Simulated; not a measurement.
# PbF$_{2}$: what the fields show

Input

```
crystal:
  lattice:
    - [6.4567, 0.0, 0.0]
    - [0.0, 3.9071, 0.0]
    - [0.0, 0.0, 7.666]
  atoms:
    - { symbol: Pb, position: [0.254, 0.25, 0.1067] }
    - { symbol: Pb, position: [0.746, 0.75, 0.8933] }
    - { symbol: Pb, position: [0.246, 0.75, 0.6067] }
    - { symbol: Pb, position: [0.754, 0.25, 0.3933] }
    - { symbol: F, position: [0.86, 0.25, 0.065] }
    - { symbol: F, position: [0.14, 0.75, 0.935] }
    - { symbol: F, position: [0.64, 0.75, 0.565] }
    - { symbol: F, position: [0.36, 0.25, 0.435] }
    - { symbol: F, position: [0.47, 0.25, 0.85] }
    - { symbol: F, position: [0.53, 0.75, 0.15] }
    - { symbol: F, position: [0.03, 0.75, 0.35] }
    - { symbol: F, position: [0.97, 0.25, 0.65] }
scf:
  occupations: { method: fixed }
output:
  forces: true
  stress: true
  eigenvalues: true
  write_density: true
  write_potential: true
  elf: true
  volumetric_format: npy
hamiltonian:
  xc: pbesol
basis:
  ecutwfc: 520
kpoints:
  mp_grid: { grid: [5, 8, 4] }
relax:
  f_tol: 0.003
  max_steps: 60
  cell: { stress_tol: 0.02, p_target: 0 }
```

Launched as:

```sh
dft run input.yaml --threads 4 --pin off --max-ram 10240MiB --backend cpu --events-out ev --progress --plain --runs-dir out
```

Below, planes, directions and counts refer to the conventional cell (a = 6.41 Å, b = 3.86 Å, c = 7.66 Å, α = 90.00°, β = 90.00°, γ = 90.00°).

The fields are those of the relaxed geometry.

Space group Pnma; a generated structure, not necessarily the stable one.

These are results of an electronic-structure code, DFT PBEsol, scalar-relativistic, plane waves, PAW, not measurements.

In a PAW calculation such maps are meaningful between the atoms, not at the nuclei.

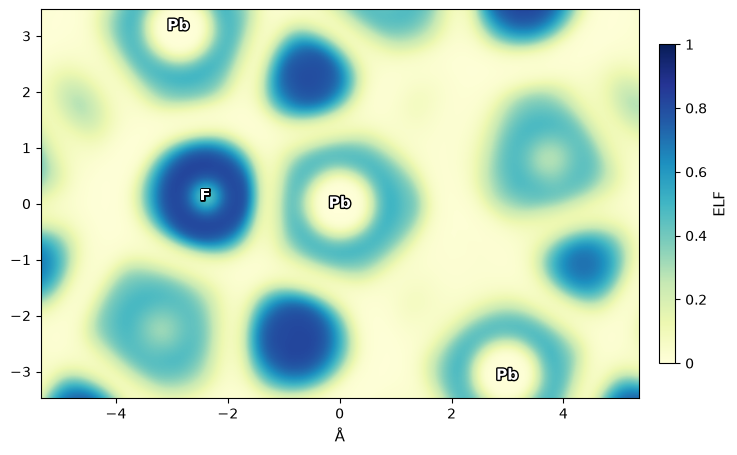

Figure 1. Electron localisation function on the (111) plane of the conventional cell.

Q: What does the map show?

A: Atoms in the plane: Pb and F. Atoms just off the plane (Pb, 0.6 Å away and F, 0.6 Å away) can leave unmarked features too. Pb–F (2.41 Å): the ELF is about 0.15 at the midpoint; no shared electron pair shows on this line. The ELF also peaks beside F, away from the bonds: lone-pair regions.

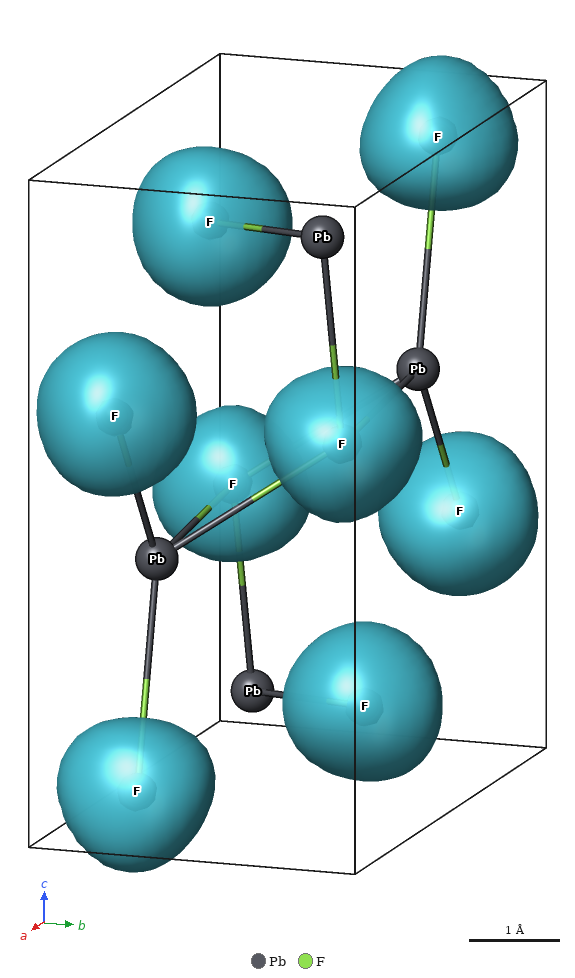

Figure 2. Isosurface of the ELF at 0.6 (cyan), seen slightly off an axis. Only the valence region is drawn (cores and ρ < 0.01 e/Å³ removed). Sticks mark near contacts.

Q: Identify the bonds, lone pairs and shells in this picture.

A: At this value the surface marks out eight regions wrapped around F (the valence shell of each), counted in one cell of 12 atoms. Regions shared between cells count once. Along the contacts the grid gives the following. Pb–F (2.56 Å): the ELF is about 0.15 at the midpoint: no localised pair shows between them.

Q: Does the calculation give a band gap?

A: It is gapped, with a Kohn–Sham gap of 4.2 eV on the k-point mesh, an upper bound to the gap of this method.

The PBEsol cell relaxation behind this (12 atoms in its input) needed 3.7 min on 4 threads of Intel Xeon at 2.7 GHz, with a peak memory of 1.1 GiB. The host was shared, and the program was a development build.
